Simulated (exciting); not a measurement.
# Core excitons at the F K edge of RbAsF6, part 2 of 3

Aim: the F K absorption edge of RbAsF6 with the electron–hole interaction treated explicitly, and what each term of the kernel does.

exciting sodium; X-ray absorption, core-level Bethe-Salpeter equation, exchange and statically screened direct term, Tamm-Dancoff, all-electron LAPW+lo LDA.

So far. Step 3 (A richer basis for the empty states): Against the first ground state the total energy moves by -13 meV an atom and the gap by 0.01 eV.

## Step 4: Screening, kernels and BSE for F atom 3

The absorber has 1 As at 1.75 Å (terminal, site symmetry 1).

input.xml reads:

```
<input>
  <title>RbAsF6</title>
  <structure speciespath="." autormt="false" epslat="1.0e-5">
    <crystal>
      <basevect>7.0249790150 4.0558735253 4.6787359265</basevect>
      <basevect>-7.0249790150 4.0558735253 4.6787359265</basevect>
      <basevect>0.0000000000 -8.1117470506 4.6787359265</basevect>
    </crystal>
    <species speciesfile="Rb.xml" rmt="2.040">
      <atom coord="0.5000000000 0.5000000000 0.5000000000"/>
    </species>
    <species speciesfile="As.xml" rmt="1.855">
      <atom coord="0.0000000000 0.0000000000 0.0000000000"/>
    </species>
    <species speciesfile="F.xml" rmt="1.345">
      <atom coord="0.7120121400 0.7996116400 0.0774148000"/>
      <atom coord="0.9225852000 0.2879878600 0.2003883600"/>
      <atom coord="0.2003883600 0.9225852000 0.2879878600"/>
      <atom coord="0.2879878600 0.2003883600 0.9225852000"/>
      <atom coord="0.7996116400 0.0774148000 0.7120121400"/>
      <atom coord="0.0774148000 0.7120121400 0.7996116400"/>
    </species>
  </structure>
  <groundstate do="skip" xctype="LDA_PW" ngridk="3 3 3" rgkmax="6.5" gmaxvr="14" nempty="8" swidth="0.001" maxscl="100" epsengy="1e-5"/>
  <xs xstype="BSE" ngridk="3 3 3" ngridq="3 3 3" vkloff="0.097 0.273 0.493" rgkmax="6.5" nempty="49" gqmax="3" lmaxapwwf="5" lmaxemat="2" broad="0.01654" tevout="true">
    <energywindow intv="23.548 25.165" points="439"/>
    <screening screentype="full" nempty="78"/>
    <BSE xas="true" xasspecies="3" xasatom="1" xasedge="K" bsetype="singlet" nstlxas="1 45"/>
    <qpointset>
      <qpoint>0 0 0</qpoint>
    </qpointset>
    <plan>
      <doonly task="xsgeneigvec"/>
      <doonly task="writepmatxs"/>
      <doonly task="scrgeneigvec"/>
      <doonly task="scrwritepmat"/>
      <doonly task="screen"/>
      <doonly task="scrcoulint"/>
      <doonly task="exccoulint"/>
    </plan>
  </xs>
</input>
```

input.xml for the last start (plan only) reads:

```
  <plan>
    <doonly task="bse"/>
  </plan>
```

The run is started by

```sh
OMP_NUM_THREADS=1 mpirun -n 4 exciting
OMP_NUM_THREADS=4 exciting
```

Numbers of over 12 decimals in the logs are rounded to 6 here.

Log:

```text
| EXCITING SODIUM started for task xsgeneigvec ( 301)                          =
One-shot GS runs for BSE calculations
One-shot GS runs for k+qmt/2 grids
Info(xsgeneigvec): Generating eigenvectors for Q-point      1
Info(xsgeneigvec): Generation of eigenvectors finished
| EXCITING SODIUM started for task writepmatxs ( 320)                          =
Info(writepmatxs): Momentum matrix elements finished
| EXCITING SODIUM started for task scrgeneigvec ( 401)                         =
One-shot GS runs for BSE calculations
One-shot GS runs for k+qmt/2 grids
Info(xsgeneigvec): Generating eigenvectors for Q-point      1
Using screening GS parameters.
Info(xsgeneigvec): Generation of eigenvectors finished
| EXCITING SODIUM started for task scrwritepmat ( 420)                         =
Info(writepmatxs): Momentum matrix elements finished
Info(scrwritepmat): Momentum matrix elements for screening finished
| EXCITING SODIUM started for task screen ( 430)                               =
Info(screenlauncher): Calculating screening for unshifted q-grid.
Info(screenlauncher): Number of q points:       6
Info(screenlauncher): lowest (partially)  unoccupied state:     34
Info(screenlauncher): highest (partially) occupied state  :     33
Info(screenlauncher): number of occupied states considered:   33
Info(screenlauncher): number of unoccupied states considered:   79
Info(screenlauncher): Starting loop over q-points
Info(screenlauncher): Screening for unshifted q-grid finished
Info(screenlauncher): Screening finished
| EXCITING SODIUM started for task scrcoulint ( 440)                           =
Info(scrcoulintlauncher): Setting up screened Coulomb interaction matrix W.
Info(scrcoulintlauncher): Using momentum transfer vectors from list :   1 to  1
Info(scrcoulintlauncher): Calculating screened Coulomb interaction matrix W
Info(scrcoulintlauncher): Momentum transfer list index: iqmt=  1
Info(scrcoulintlauncher): Momentum transfer: vqmtl=   0.000   0.000   0.000
Info(scrcoulintlauncher): Calculating RR block of W
Info(scrcoulint): Inspecting occupations...
Info(setranges_modxs): Number of non-reduced k-points:       27
Info(setranges_modxs): Number of states considered:       83
Info(setranges_modxs): Number of (partially) occupied states:        2
Info(setranges_modxs): Highest (partially) occupied states:       33
Info(setranges_modxs): Number of (partially) unoccupied states:       50
Info(setranges_modxs): Lowest (partially) unoccupied states:       34
Info(scrcoulint): Selecting transitions...
Info(select_transitions): Inspecting transitions in the  band interval:
  lowest occupied state:   1
  highest occupied state:   2
  lowest unoccupied state:  34
  highest unoccupied state:  78
  Opening gap with a scissor of:      0.000/H      0.000/eV
Info(select_transitions): Number of participating transitions:    2430
Info(scrcoulint): Size of file SCCLI will be about     0.045624 GB
Info(scrcoulint): Using q-grid
Info(scrcoulint): Number of reduced q-points:      6
Info(scrcoulint): Number of non-reduced q-points:     27
Info(scrcoulint): Calculating W(G1,G2,qr) fourier coefficients
Info(scrcoulint): Calculating W matrix elements
Info(scrcoulintlauncher): Screened coulomb interaction finished for iqmt=   1
| EXCITING SODIUM started for task exccoulint ( 441)                           =
Info(exccoulintlauncher): Setting up exchange interaction matrix V.
Info(exccoulintlauncher): Using momentum transfer vectors from list :   1 to  1
Info(exccoulintlauncher):Calculating exchange interaction matrix V
Info(exccoulintlauncher): Momentum transfer list index: iqmt=  1
Info(exccoulintlauncher): Momentum transfer: vqmtl=   0.000   0.000   0.000
Info(exccoulintlauncher): Calculating RR block of V
Info(exccoulint): Inspecting occupations...
Info(setranges_modxs): Number of non-reduced k-points:       27
Info(setranges_modxs): Number of states considered:       83
Info(setranges_modxs): Number of (partially) occupied states:        2
Info(setranges_modxs): Highest (partially) occupied states:       33
Info(setranges_modxs): Number of (partially) unoccupied states:       50
Info(setranges_modxs): Lowest (partially) unoccupied states:       34
Info(exccoulint): Selecting transitions...
Info(select_transitions): Inspecting transitions in the  band interval:
  lowest occupied state:   1
  highest occupied state:   2
  lowest unoccupied state:  34
  highest unoccupied state:  78
  Opening gap with a scissor of:      0.000/H      0.000/eV
Info(select_transitions): Number of participating transitions:    2430
Info(exccoulint): Size of file EXCLI will be about     0.045624 GB
Info(exccoulint): Generating plane wave matrix elements for momentum transfer iqmt=   1
  Timing (in seconds)	   :     757.849
Info(exccoulint): Generating V matrix elements
Info(exccoulint): Zeroing Coulomb potential at G+qmt index:  1
Info(exccoulintlauncher): Exchange interaction finished for iqmt=   1
| EXCITING SODIUM started for task bse ( 445)                                  =
Info(bselauncher): Init time:    1.664813
Info(bselauncher): Setting up and diagonalizing BSE Hamiltonian.
Info(bselauncher): Using momentum transfer vectors from list :   1 to  1
Info(bselauncher): Distributing qmt-points over   1 processes.
Info(bselauncher): BSE type: singlet
Info(bselauncher): Momentum transfer list index: iqmt=  1
Info(bselauncher): Momentum transfer: vqmtl=   0.000   0.000   0.000
Info(bse): Inspecting occupations...
Info(setranges_modxs): Number of non-reduced k-points:       27
Info(setranges_modxs): Number of states considered:       83
Info(setranges_modxs): Number of (partially) occupied states:        2
Info(setranges_modxs): Highest (partially) occupied states:       33
Info(setranges_modxs): Number of (partially) unoccupied states:       50
Info(setranges_modxs): Lowest (partially) unoccupied states:       34
Info(select_transitions): Inspecting transitions in the  band interval:
  lowest occupied state:   1
  highest occupied state:   2
  lowest unoccupied state:  34
  highest unoccupied state:  78
  Opening gap with a scissor of:      0.000/H      0.000/eV
Info(select_transitions): Number of participating transitions:    2430
Info(bse): Selecting transitions...
Info(bse):bsegap (eV):   653.007375
Info(bse): Assembling BSE matrix
  RR/RA blocks of global BSE-Hamiltonian:
  Size of the Hamiltonian:    2430
  Number of k-points:      27
  Distributing matrix to   1 processes
  Local matrix shape   2430 x  2430
Info(bse): max local RAM needed for BSE matrices ~     0.087990 GB
Info(setup_bse_block): Setting up RR part of hamiltonian
Info(setup_bse_block): Singlet spin state
Info(bse): Diagonalizing RR Hamiltonian (TDA)
Info(bse): Invoking Lapack routine ZHEEVR
      2430 eigen solutions found in the interval:
         i1=       1 i2=    2430
Info(bse): Writing excition energies and oscillator strengths to text file.
Info(makespectrum_dist): Making spectrum using formula for coupling with time reversed AR basis.
Info(makespectrum_dist): Using formalism for vanishing momentum transfer.
Info(writederived): Writing quantities derived from the macroscopic dielectric function.
Info(bselauncher): Spectrum finished for iqmt=  1
Info(bselauncher): All done for BSE type singlet
```

Wall time 32 min (4 MPI ranks of Intel Xeon at 2.70GHz, shared host).

Wall time by task: xsgeneigvec 53 s, writepmatxs 15 s, scrgeneigvec 50 s, scrwritepmat 18 s, screen 6.9 min, scrcoulint 9.9 min, exccoulint 13 min, bse 21 s.

The F K spectrum of F atom 3 (energy from the Kohn–Sham onset, core level to the lowest empty state found on the meshes used, 652.78 eV; the ground-state mesh sets it, and the shifted mesh has its lowest transition 0.23 eV above it; Im ε scaled to the maximum of the singlet run; cut below the end of the band set):

```tsv
E (eV)	isotropic	ε ⊥ c	ε ∥ c
-7.0	0.03	0.03	0.03
-6.0	0.06	0.06	0.07
-5.0	0.27	0.26	0.28
-4.0	0.64	0.63	0.67
-3.0	0.11	0.11	0.12
-2.0	0.06	0.06	0.06
-1.0	0.08	0.08	0.07
0.0	0.09	0.09	0.10
1.0	0.29	0.28	0.32
2.0	0.93	0.89	1.00
3.0	0.44	0.39	0.54
4.0	0.39	0.38	0.42
5.0	0.29	0.31	0.25
6.0	0.23	0.27	0.17
7.0	0.31	0.36	0.20
8.0	0.25	0.27	0.20
9.0	0.22	0.21	0.23
10.0	0.15	0.15	0.15
11.0	0.10	0.10	0.11
12.0	0.09	0.09	0.09
13.0	0.11	0.11	0.12
14.0	0.13	0.12	0.14
15.0	0.14	0.13	0.15
16.0	0.14	0.14	0.13
17.0	0.11	0.11	0.11
18.0	0.10	0.10	0.11
19.0	0.10	0.09	0.12
20.0	0.12	0.11	0.15
21.0	0.11	0.11	0.12
22.0	0.10	0.10	0.11
```

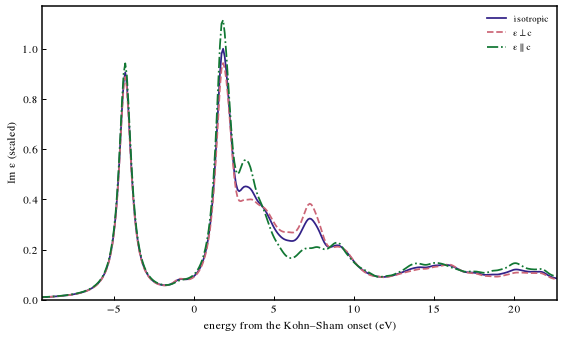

The F K edge of F atom 3.

Maxima (height): -4.3 eV (0.91), 1.8 eV (1.00), 3.2 eV (0.45), 7.2 eV (0.32) and 15.8 eV (0.14).

The Hamiltonian has 2430 rows. The lowest groups of eigenvalues and the brightest ones, on the scale above (the program counts from the shifted mesh's onset, 0.23 eV higher). Core spinors bring spin-forbidden partners, so dark means forbidden by spin or by symmetry, and the shifted mesh splits states that symmetry would keep together:

```tsv
energy (eV)	states within 10 meV	relative strength
-4.345	1	dark
-4.290	1	1.00
-1.034	2	0.011
-0.886	2	0.0069
-0.860	2	0.0095
-0.675	2	0.0018
1.450	2	0.047
1.748	2	0.81
2.148	1	0.36
3.021	2	0.077
3.047	2	0.055
3.564	2	0.051
```

## Step 5: Independent particles

input.xml: that of step 4 with these lines changed.

```diff
@@ -27,3 +27,3 @@
     <screening screentype="full" nempty="78"/>
-    <BSE xas="true" xasspecies="3" xasatom="1" xasedge="K" bsetype="singlet" nstlxas="1 45"/>
+    <BSE xas="true" xasspecies="3" xasatom="1" xasedge="K" bsetype="IP" nstlxas="1 45"/>
     <qpointset>
@@ -32,9 +32,3 @@
     <plan>
-      <doonly task="xsgeneigvec"/>
-      <doonly task="writepmatxs"/>
-      <doonly task="scrgeneigvec"/>
-      <doonly task="scrwritepmat"/>
-      <doonly task="screen"/>
-      <doonly task="scrcoulint"/>
-      <doonly task="exccoulint"/>
+      <doonly task="bse"/>
     </plan>
```

The run is started by

```sh
OMP_NUM_THREADS=4 exciting
```

Log:

```text
| EXCITING SODIUM started for task bse ( 445)                                  =
Info(bselauncher): Init time:    1.902798
Info(bselauncher): Setting up and diagonalizing BSE Hamiltonian.
Info(bselauncher): Using momentum transfer vectors from list :   1 to  1
Info(bselauncher): Distributing qmt-points over   1 processes.
Info(bselauncher): BSE type: IP
Info(bselauncher): Momentum transfer list index: iqmt=  1
Info(bselauncher): Momentum transfer: vqmtl=   0.000   0.000   0.000
Info(bse): Inspecting occupations...
Info(setranges_modxs): Number of non-reduced k-points:       27
[...]
highest unoccupied state:  78
  Opening gap with a scissor of:      0.000/H      0.000/eV
Info(select_transitions): Number of participating transitions:    2430
Info(bse): Selecting transitions...
Info(bse):bsegap (eV):   653.007375
Info(bse): IP requested, nothing much to do
Info(bse): Writing excition energies and oscillator strengths to text file.
Info(makespectrum_dist): Making spectrum using formula for coupling with time reversed AR basis.
Info(makespectrum_dist): Using formalism for vanishing momentum transfer.
Info(writederived): Writing quantities derived from the macroscopic dielectric function.
Info(bselauncher): Spectrum finished for iqmt=  1
Info(bselauncher): All done for BSE type IP
```

The job ended after 4.5 s (4 threads).

Maxima (height): 0.8 eV (0.46), 7.9 eV (0.61), 9.9 eV (0.32), 11.7 eV (0.37) and 17.8 eV (0.20); 1 lower ones aren't listed. The spectrum differs from the singlet run by 89 % r.m.s. Moving the earlier curve by +5.0 eV leaves 40 %. The highest maximum lies at 7.9 eV (0.61), against 1.8 eV (1.00).

## Step 6: Exchange alone

input.xml: that of step 5 with these lines changed.

```diff
@@ -27,3 +27,3 @@
     <screening screentype="full" nempty="78"/>
-    <BSE xas="true" xasspecies="3" xasatom="1" xasedge="K" bsetype="IP" nstlxas="1 45"/>
+    <BSE xas="true" xasspecies="3" xasatom="1" xasedge="K" bsetype="RPA" nstlxas="1 45"/>
     <qpointset>
```

The run is started by

```sh
OMP_NUM_THREADS=4 exciting
```

Log:

```text
| EXCITING SODIUM started for task bse ( 445)                                  =
Info(bselauncher): Init time:    1.608236
Info(bselauncher): Setting up and diagonalizing BSE Hamiltonian.
Info(bselauncher): Using momentum transfer vectors from list :   1 to  1
Info(bselauncher): Distributing qmt-points over   1 processes.
Info(bselauncher): BSE type: RPA
Info(bselauncher): Momentum transfer list index: iqmt=  1
Info(bselauncher): Momentum transfer: vqmtl=   0.000   0.000   0.000
Info(bse): Inspecting occupations...
Info(setranges_modxs): Number of non-reduced k-points:       27
[...]
Info(setup_bse_block): Setting up RR part of hamiltonian
Info(setup_bse_block): Using RPA approximation
Info(bse): Diagonalizing RR Hamiltonian (TDA)
Info(bse): Invoking Lapack routine ZHEEVR
      2430 eigen solutions found in the interval:
         i1=       1 i2=    2430
Info(bse): Writing excition energies and oscillator strengths to text file.
Info(makespectrum_dist): Making spectrum using formula for coupling with time reversed AR basis.
Info(makespectrum_dist): Using formalism for vanishing momentum transfer.
Info(writederived): Writing quantities derived from the macroscopic dielectric function.
Info(bselauncher): Spectrum finished for iqmt=  1
Info(bselauncher): All done for BSE type RPA
```

Elapsed: 20 s, on 4 threads.

Maxima (height): 0.8 eV (0.45), 7.9 eV (0.61), 9.9 eV (0.32), 11.7 eV (0.37) and 17.8 eV (0.21); 1 lower ones aren't listed. The spectrum differs from the independent-particle run by 2 % r.m.s.

## Step 7: Broadening

Changed against the first singlet run: half width (eV) from 0.45 to 0.11.

input.xml: that of step 6 with these lines changed.

```diff
@@ -24,6 +24,6 @@
   <groundstate do="skip" xctype="LDA_PW" ngridk="3 3 3" rgkmax="6.5" gmaxvr="14" nempty="8" swidth="0.001" maxscl="100" epsengy="1e-5"/>
-  <xs xstype="BSE" ngridk="3 3 3" ngridq="3 3 3" vkloff="0.097 0.273 0.493" rgkmax="6.5" nempty="49" gqmax="3" lmaxapwwf="5" lmaxemat="2" broad="0.01654" tevout="true">
-    <energywindow intv="23.548 25.165" points="439"/>
+  <xs xstype="BSE" ngridk="3 3 3" ngridq="3 3 3" vkloff="0.097 0.273 0.493" rgkmax="6.5" nempty="49" gqmax="3" lmaxapwwf="5" lmaxemat="2" broad="0.00404" tevout="true">
+    <energywindow intv="23.548 25.165" points="1199"/>
     <screening screentype="full" nempty="78"/>
-    <BSE xas="true" xasspecies="3" xasatom="1" xasedge="K" bsetype="RPA" nstlxas="1 45"/>
+    <BSE xas="true" xasspecies="3" xasatom="1" xasedge="K" bsetype="singlet" nstlxas="1 45"/>
     <qpointset>
```

The run is started by

```sh
OMP_NUM_THREADS=4 exciting
```

Log:

```text
| EXCITING SODIUM started for task bse ( 445)                                  =
Info(bselauncher): Init time:    1.558567
Info(bselauncher): Setting up and diagonalizing BSE Hamiltonian.
Info(bselauncher): Using momentum transfer vectors from list :   1 to  1
Info(bselauncher): Distributing qmt-points over   1 processes.
Info(bselauncher): BSE type: singlet
Info(bselauncher): Momentum transfer list index: iqmt=  1
Info(bselauncher): Momentum transfer: vqmtl=   0.000   0.000   0.000
Info(bse): Inspecting occupations...
[...]
Info(setup_bse_block): Setting up RR part of hamiltonian
Info(setup_bse_block): Singlet spin state
Info(bse): Diagonalizing RR Hamiltonian (TDA)
Info(bse): Invoking Lapack routine ZHEEVR
      2430 eigen solutions found in the interval:
         i1=       1 i2=    2430
Info(bse): Writing excition energies and oscillator strengths to text file.
Info(makespectrum_dist): Making spectrum using formula for coupling with time reversed AR basis.
Info(makespectrum_dist): Using formalism for vanishing momentum transfer.
Info(writederived): Writing quantities derived from the macroscopic dielectric function.
Info(bselauncher): Spectrum finished for iqmt=  1
Info(bselauncher): All done for BSE type singlet
```

Run time: 20 s. Hardware: 4 threads.

The spectrum differs from the singlet run by 87 % r.m.s. The highest maximum lies at -4.3 eV (3.66), against 1.8 eV (1.00). Only the width of each line changes; the area stays. A table step wider than the lines misses their tops.

```tsv
E (eV)	first run	this run
-7.0	0.03	0.01
-6.0	0.06	0.02
-5.0	0.27	0.09
-4.0	0.64	0.46
-3.0	0.11	0.03
-2.0	0.06	0.01
-1.0	0.08	0.08
0.0	0.09	0.03
1.0	0.29	0.09
2.0	0.93	0.99
3.0	0.44	0.57
4.0	0.39	0.35
5.0	0.29	0.26
6.0	0.23	0.23
7.0	0.31	0.36
8.0	0.25	0.24
9.0	0.22	0.25
10.0	0.15	0.14
11.0	0.10	0.08
12.0	0.09	0.08
13.0	0.11	0.10
14.0	0.13	0.13
15.0	0.14	0.15
16.0	0.14	0.15
17.0	0.11	0.09
18.0	0.10	0.09
19.0	0.10	0.08
20.0	0.12	0.14
21.0	0.11	0.11
22.0	0.10	0.11
```

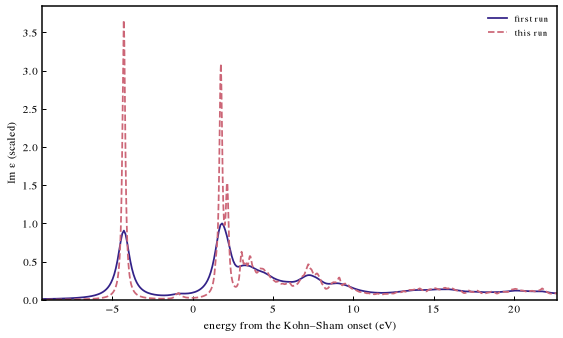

This run beside the first singlet run.

(Part 2 of 3 ends here.)

[Banner, clock and machine lines of the logs are left out without a mark of their own.]

[Logs are printed without paths, hosts, clocks, repeated set-up lines and the standing remarks that a program may print on its own settings, such as how far it seeks lower states.]

[Hosts, paths, dates, database ids (printed as entryN), source tags and the programs' standing remarks are cut or masked in the printed files.]
